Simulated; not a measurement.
**H$_{5}$OSi$_{2}$ (doublet): density, localisation and related maps**

Input file:

```
basis:
  gaussian:
    orbitals: def2-TZVPD
crystal:
  periodic: [false, false, false]
  atoms:
    - {symbol: O, position_ang: [-0.776323, 0.355179, -0.422364]}
    - {symbol: Si, position_ang: [0.057660, -0.823068, 0.401702]}
    - {symbol: Si, position_ang: [-0.923848, 1.185455, -1.855337]}
    - {symbol: H, position_ang: [0.336807, 1.947370, -2.147824]}
    - {symbol: H, position_ang: [-0.561323, -0.977971, 1.746296]}
    - {symbol: H, position_ang: [-0.015780, -2.119211, -0.335955]}
    - {symbol: H, position_ang: [1.491441, -0.432760, 0.553525]}
    - {symbol: H, position_ang: [-2.076643, 2.130297, -1.728662]}
magnetization:
  spin_polarized: true
  initial_magnetization: 1
hamiltonian:
  xc: pbe0
output:
  forces: true
  orbitals: {seedname: orbitals}
```

Launched as:

```sh
dft run input.yaml --threads 1 --pin off --max-ram 2610MiB --events-out events.jsonl --progress --plain --runs-dir runs
```

Geometry: r2SCAN-D4/def2-SVP.

Method: isolated molecule in a Gaussian basis; Kohn-Sham density functional theory, functional PBE0.

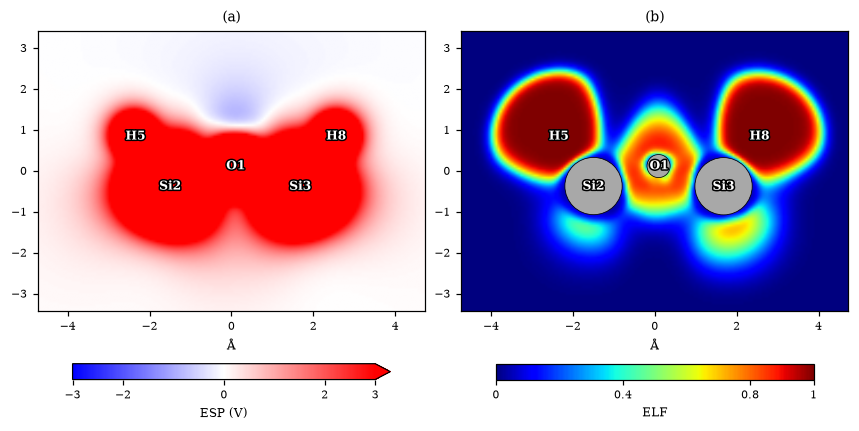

Figure 1. (a) molecular electrostatic potential; (b) ELF on the plane of atoms Si2, O1 and Si3. Grey discs cover the atomic cores in the ELF map.

Interpret the plot.

- The plane passes through O, Si and H nuclei.
- Si–O (1.66 Å): the ELF peaks at about 0.85 between the atoms (a polar covalent bond).
- Si–H (1.49 Å): the ELF climbs to about 1 towards the hydrogen, as it does in any bond to H.
- The ELF also peaks beside O1, away from the bonds: non-bonding electrons, paired or unpaired.
- In this plane, outside the dense part of the molecule, the potential is most negative (−0.8 V) near O1.

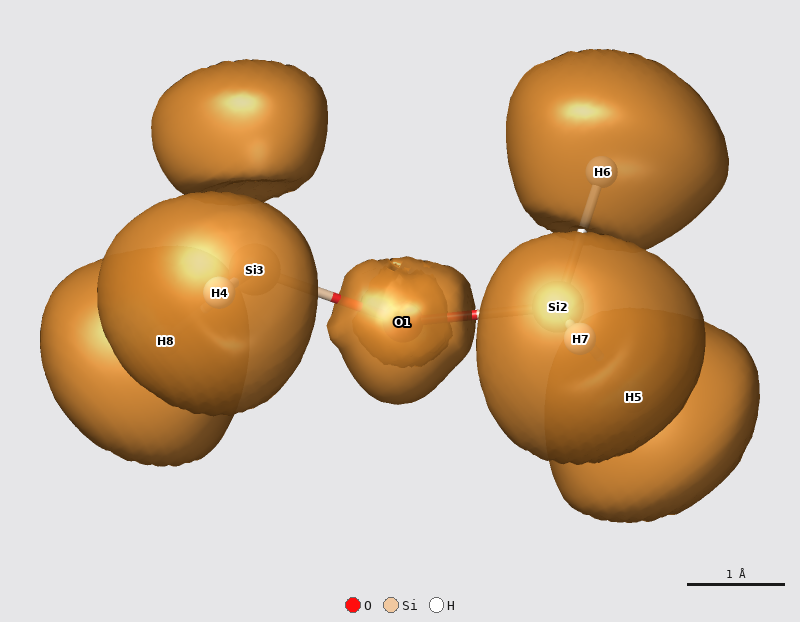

Figure 2. Isosurface of the ELF at 0.8 (orange), seen from one side. Only the valence region is drawn (cores and ρ < 0.01 e/Å³ removed).

Where are the electrons localised?

The surface consists of five regions around hydrogen nuclei, one lobe on Si, pointing away from the bonds (non-bonding electrons) and one region wrapped around O (its lone pairs, merged into a ring or cap).

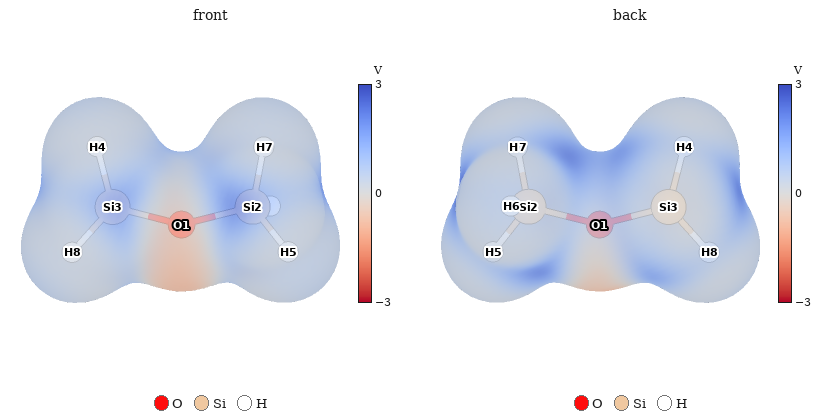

Figure 3. The electrostatic potential painted on the density surface at 0.004 e/bohr³, seen from the front and from behind; the colour scale runs from red (negative) to blue (positive).

Describe the electrostatic potential map.

The most negative region (about −0.8 V) lies over O1, the most positive (about +2.2 V) over Si2.

What dipole moment does the calculation give?

Its dipole moment is 0.34 D.

Timing: the run behind this (8 atoms in its input) took 10 s of wall time on one thread of Intel Xeon Platinum 8259CL (Skylake/Cascade Lake). The host was shared, and the program was a development build.
